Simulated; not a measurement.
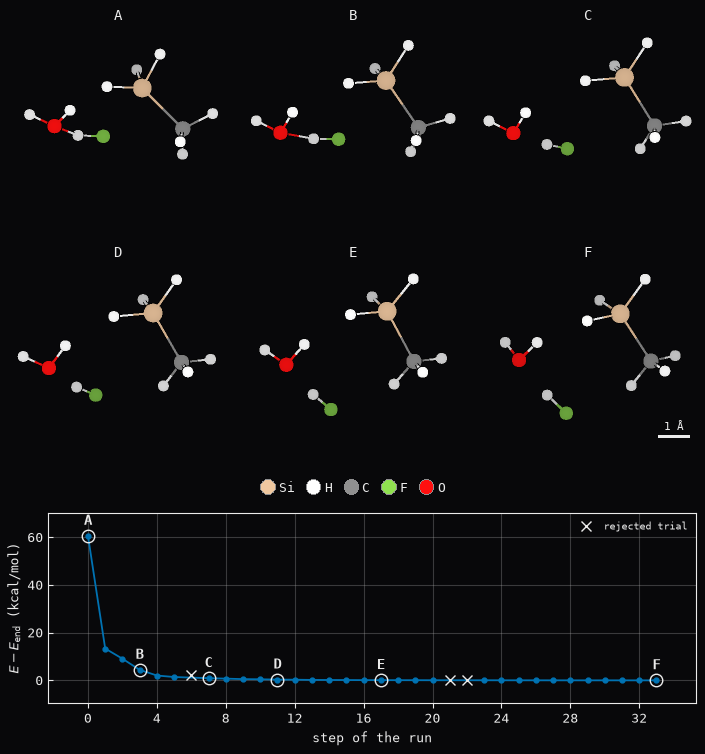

Frames of a relaxation of CH$_{9}$FOSi (started from a transition state, displaced along its imaginary mode), marked on the history of the run. Style: ball-and-stick. Shown face on.

All numbers below come from an electronic-structure code, RKS PBE0-D4/def2-TZVP.

The input:
```yaml
crystal:
  periodic: [false, false, false]
  atoms:
    - {symbol: Si, position_ang: [-0.522959, -0.741647, 0.321855]}
    - {symbol: H, position_ang: [0.689978, -0.339149, 1.048316]}
    - {symbol: H, position_ang: [-0.427933, -1.963126, -0.556231]}
    - {symbol: H, position_ang: [-1.037089, -1.293732, 1.577417]}
    - {symbol: C, position_ang: [-1.853973, 0.529845, -0.113094]}
    - {symbol: H, position_ang: [1.530322, 0.375595, -0.890104]}
    - {symbol: F, position_ang: [0.666508, 0.151034, -1.300629]}
    - {symbol: H, position_ang: [1.881409, 0.283531, 0.544429]}
    - {symbol: O, position_ang: [2.362347, 0.575305, 0.008501]}
    - {symbol: H, position_ang: [-2.825341, 0.098823, 0.164861]}
    - {symbol: H, position_ang: [-1.711842, 1.409372, 0.522532]}
    - {symbol: H, position_ang: [-1.907491, 0.874932, -1.153959]}
    - {symbol: H, position_ang: [3.155964, 0.039216, -0.173892]}
basis:
  gaussian: {orbitals: def2-TZVP}
hamiltonian: {xc: pbe0, dispersion: d4}
relax: {f_tol: 0.005, max_steps: 200}
```

Run as
```bash
dft run in.yaml --threads 8 --pin off --events-out ev --progress --plain --max-ram 19148MiB
```

> Describe the path.

F7 moves most after the best rigid fit: 1.33 Å. By element the largest moves are F 1.33 Å, H 0.79 Å, Si 0.63 Å, O 0.41 Å, C 0.17 Å. Among the contacts that change: Si1–F7 2.201 → 3.923 Å, H6–O9 1.241 → 1.634 Å, H8–O9 0.777 → 0.966 Å, H6–F7 0.982 → 0.948 Å. Bonds break, among them: H6–O9 (1.24 → 1.63 Å). Bond angles that change, for instance: H2–Si1–H4 88.2° → 106.3°, H4–Si1–C5 101.7° → 112.8°, H2–Si1–H3 117.2° → 106.6°. After 30 accepted moves (33 points after the start) the energy has fallen by 60.6 kcal/mol. The largest force component goes from 15 to 0.0038 eV/Å. The line search rejected the trial steps at points 6, 21, 22 of the run, counted from 0. The run took 73 s on 8 threads of Arm Neoverse N1 (shared host). From step 0 to 3: H4 moves most (0.53 Å), energy −56.2 kcal/mol. From step 3 to 7: F7 moves most (0.46 Å), energy −3.51 kcal/mol. From step 7 to 11: H8 moves most (0.44 Å), energy −0.59 kcal/mol. From step 11 to 17: F7 moves most (0.48 Å), energy −0.23 kcal/mol. From step 17 to 33: H13 moves most (0.45 Å), energy −0.09 kcal/mol.

```
step  E − E(0), kcal/mol  largest force component, eV/Å      note
   0                0.00                        14.5238          
   1              -47.23                         0.8841          
   2              -51.51                         1.1599          
   3              -56.17                         0.8120          
   4              -58.55                         0.4909          
   5              -59.18                         0.2776          
   6              -58.20                         0.7590  rejected
   7              -59.68                         0.0587          
   8              -59.85                         0.0815          
   9              -60.06                         0.0730          
  10              -60.12                         0.3795          
  11              -60.26                         0.0960          
  12              -60.30                         0.0275          
  14              -60.42                         0.1307          
  15              -60.45                         0.0851          
  16              -60.48                         0.0581          
  17              -60.49                         0.1631          
  18              -60.50                         0.0774          
  20              -60.53                         0.0482          
  21              -60.50                         0.3024  rejected
  22              -60.40                         0.1633  rejected
  23              -60.54                         0.0138          
  25              -60.56                         0.0532          
  26              -60.56                         0.0488          
  27              -60.57                         0.0621          
  28              -60.57                         0.0859          
  29              -60.57                         0.0670          
  31              -60.58                         0.0134          
  32              -60.58                         0.0065          
  33              -60.58                         0.0038
```
